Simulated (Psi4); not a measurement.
## Run report: AlF2 (charge +1), single-point calculation

The run: single-point calculation of AlF2, charge +1. Method and program: B3LYP/6-31G*, RKS (Psi4 1.11).

The geometry is that of the parent species in another charge or spin state. The geometry comes from this level: PBE0-D4/def2-TZVP.

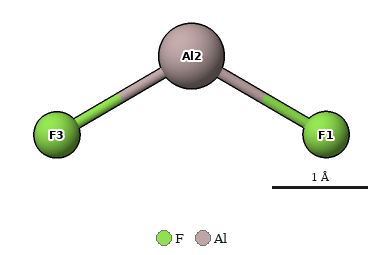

The input geometry (ball-and-stick view, seen on its broad side; atoms are numbered from 1 in the order of the input). Sticks mark near contacts. Bond lengths as drawn: Al–F 1.65 Å.

**The input (calc.inp)**
```
memory 1.6 GB

molecule {
  1 1
  F      0.533000    -1.361200     0.136400
  Al     0.388700     0.275400     0.245200
  F     -0.932500     1.021000    -0.394800
  symmetry c1
}

set puream false
set e_convergence 1e-09
set d_convergence 1e-08
set scf_type pk
set dft_radial_points 99
set dft_spherical_points 590

energy("b3lyp/6-31G*")
```

Hardware: 1 thread of Intel Xeon (Sapphire Rapids), 64 GiB of memory available, shared host.

Launched with:
```bash
psi4 calc.inp calc.out -n 1
```

**What the program printed**
```
Psi4 1.11 release

  Memory set to   1.490 GiB by Python driver.

   => Loading Basis Set <=

    Name: 6-31G*
    Role: ORBITAL
    Keyword: BASIS

         ---------------------------------------------------------
                                   SCF
                              RKS Reference
                        1 Threads,   1525 MiB Core
         ---------------------------------------------------------

  ==> Geometry <==

    Molecular point group: c1
    Full point group: Cs

    Geometry (in Angstrom), charge = 1, multiplicity = 1:

       Center              X                  Y                   Z               Mass
    ------------   -----------------  -----------------  -----------------  -----------------
         F            0.481101511460    -1.383050572050    -0.000000000000    18.998403162730
         AL           0.407001921208     0.261828979991    -0.000000000000    26.981538530000
         F           -1.059125776173     1.011200967039     0.000000000000    18.998403162730

  Running in c1 symmetry.

  Rotational constants: A =      1.55996  B =      0.21896  C =      0.19201 [cm^-1]
  Rotational constants: A =  46766.27906  B =   6564.33868  C =   5756.34987 [MHz]
  Nuclear repulsion =   90.260752901983039

  Charge       = 1
  Multiplicity = 1
  Electrons    = 30
  Nalpha       = 15
  Nbeta        = 15

  ==> Algorithm <==

  SCF Algorithm Type is PK.
  DIIS enabled.
  MOM disabled.
  Fractional occupation disabled.
  Guess Type is SAD.
  Energy threshold   = 1.00e-09
  Density threshold  = 1.00e-08
  Integral threshold = 1.00e-12

  ==> Primary Basis <==

  Basis Set: 6-31G*
    Blend: 6-31G*
    Number of shells: 20
    Number of basis functions: 49
    Number of Cartesian functions: 49
    Spherical Harmonics?: false
    Max angular momentum: 2

  ==> DFT Potential <==

   => LibXC <=

    Version 7.1.2

   => Composite Functional: B3LYP <=

    B3LYP Hyb-GGA Exchange-Correlation Functional

    Deriv               =              1
    GGA                 =           TRUE
    Meta                =          FALSE

    Exchange Hybrid     =           TRUE
    MP2 Hybrid          =          FALSE

   => Exchange Functionals <=

    0.0800   Slater exchange
    0.7200         Becke 88

   => Exact (HF) Exchange <=

    0.2000               HF

   => Correlation Functionals <=

    0.1900   Vosko, Wilk & Nusair (VWN5_RPA)
    0.8100   Lee, Yang & Parr

   => LibXC Density Thresholds  <==

    XC_HYB_GGA_XC_B3LYP:  1.00E-15

   => Molecular Quadrature <=

    Radial Scheme          =       TREUTLER
    Pruning Scheme         =           NONE
    Nuclear Scheme         =       TREUTLER

    Blocking Scheme        =         OCTREE
    BS radius alpha        =              1
    Pruning alpha          =              1
    Radial Points          =             99
    Spherical Points       =            590
    Total Points           =         168949
    Total Blocks           =           1318
    Max Points             =            256
    Max Functions          =             48
    Weights Tolerance      =       1.00E-15

  ==> Integral Setup <==

  Using in-core PK algorithm.
   Calculation information:
      Number of atoms:                   3
      Number of AO shells:              20
      Number of primitives:             57
      Number of atomic orbitals:        49
      Number of basis functions:        49

      Integral cutoff                 1.00e-12
      Number of threads:                 1

  Performing in-core PK
  Using 1501850 doubles for integral storage.
  We computed 20601 shell quartets total.
  Whereas there are 22155 unique shell quartets.

  ==> DiskJK: Disk-Based J/K Matrices <==

    J tasked:                  Yes
    K tasked:                  Yes
    wK tasked:                  No
    Memory [MiB]:              938
    Schwarz Cutoff:          1E-12

  Cached 100.0% of DFT collocation blocks in 0.201 [GiB].

  Minimum eigenvalue in the overlap matrix is 6.3393341843E-03.
  Reciprocal condition number of the overlap matrix is 1.2761445112E-03.
    Using symmetric orthogonalization.

  ==> Pre-Iterations <==

  SCF Guess: Superposition of Atomic Densities via on-the-fly atomic UHF (no occupation information).

   -------------------------
    Irrep   Nso     Nmo
   -------------------------
     A         49      49
   -------------------------
    Total      49      49
   -------------------------

  ==> Iterations <==

                        Total Energy        Delta E     RMS |[F,P]|

   @RKS iter SAD:  -441.53030082831850   -4.41530e+02   0.00000e+00
   @RKS iter   1:  -441.71317264920259   -1.82872e-01   1.26881e-02 DIIS/ADIIS
   @RKS iter   2:  -440.84252302391576    8.70650e-01   3.34960e-02 DIIS/ADIIS
   @RKS iter   3:  -441.85868401265037   -1.01616e+00   2.91351e-03 DIIS/ADIIS
   @RKS iter   4:  -441.86427048546130   -5.58647e-03   4.76592e-04 DIIS/ADIIS
   @RKS iter   5:  -441.86448811895588   -2.17633e-04   9.40101e-05 DIIS
   @RKS iter   6:  -441.86449593208226   -7.81313e-06   7.64928e-06 DIIS
   @RKS iter   7:  -441.86449598579492   -5.37127e-08   2.03478e-06 DIIS
   @RKS iter   8:  -441.86449598880756   -3.01264e-09   7.00940e-07 DIIS
   @RKS iter   9:  -441.86449598921519   -4.07624e-10   7.27342e-08 DIIS
   @RKS iter  10:  -441.86449598921973   -4.54747e-12   1.33995e-08 DIIS
   @RKS iter  11:  -441.86449598922013   -3.97904e-13   3.77021e-10 DIIS
  Energy and wave function converged.

  ==> Post-Iterations <==

   Electrons on quadrature grid:
      Ntotal   =   30.0000070357 ; deviation = 7.036e-06

    Orbital Energies [Eh]
    ---------------------

    Doubly Occupied:

       1A    -56.469050     2A    -24.950990     3A    -24.950984
       4A     -4.545166     5A     -3.100658     6A     -3.099107
       7A     -3.093981     8A     -1.417594     9A     -1.409290
      10A     -0.742467    11A     -0.702002    12A     -0.677183
      13A     -0.675582    14A     -0.660276    15A     -0.654640

    Virtual:

      16A     -0.450722    17A     -0.287394    18A     -0.190609
      19A     -0.187285    20A     -0.090335    21A     -0.034991
      22A      0.022390    23A      0.022883    24A      0.182293
      25A      0.204481    26A      0.214248    27A      0.380801
      28A      0.534897    29A      0.979251    30A      0.981960
      31A      1.014196    32A      1.036647    33A      1.058519
      34A      1.087007    35A      1.368989    36A      1.412794
      37A      1.583623    38A      1.586582    39A      1.588220
      40A      1.592146    41A      1.628047    42A      1.702372
      43A      1.737630    44A      1.782575    45A      1.957327
      46A      2.262200    47A      2.367743    48A      3.785173
      49A      3.944376

    Final Occupation by Irrep:
              A
    DOCC [    15 ]
    NA   [    15 ]
    NB   [    15 ]

  @RKS Final Energy:  -441.86449598922013

   => Energetics <=

    Nuclear Repulsion Energy =             90.2607529019830395
    One-Electron Energy =                -787.2207614253225074
    Two-Electron Energy =                 286.8763252167288442
    DFT Exchange-Correlation Energy =     -31.7808126826095609
    Empirical Dispersion Energy =           0.0000000000000000
    VV10 Nonlocal Energy =                  0.0000000000000000
    Total Energy =                       -441.8644959892201314

Computation Completed

Properties will be evaluated at   0.000000,   0.000000,   0.000000 [a0]

Properties computed using the SCF density matrix

 Multipole Moments:

 ------------------------------------------------------------------------------------
     Multipole            Electronic (a.u.)      Nuclear  (a.u.)        Total (a.u.)
 ------------------------------------------------------------------------------------

 L = 1.  Multiply by 2.5417464519 to convert [e a0] to [Debye]
 Dipole X            :          1.7502725            0.1678201            1.9180926
 Dipole Y            :          1.1259687            0.1079606            1.2339293
 Dipole Z            :         -0.0000000           -0.0000000           -0.0000000
 Magnitude           :                                                    2.2807150

 ------------------------------------------------------------------------------------

	total time  =          4 seconds =       0.07 minutes

    Psi4 run time: 0:00:03.81
```

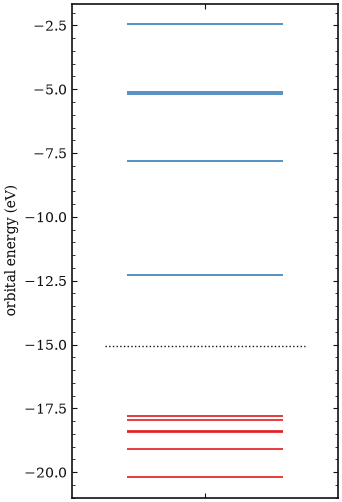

Orbital energies near the frontier; the dotted line parts filled from empty levels, and levels within 0.02 eV of each other stand side by side. Highest filled −17.81 eV, lowest empty −12.26 eV, 5.55 eV apart.

**Key numbers**

```json
{"quantity": "outcome", "value": "converged"}
{"quantity": "total energy", "value": "−441.864496 hartree"}
{"quantity": "basis functions", "value": "49"}
{"quantity": "HOMO", "value": "−17.81 eV"}
{"quantity": "LUMO", "value": "−12.26 eV"}
{"quantity": "wall time", "value": "5.1 s"}
{"quantity": "peak memory", "value": "0.42 GiB"}
```
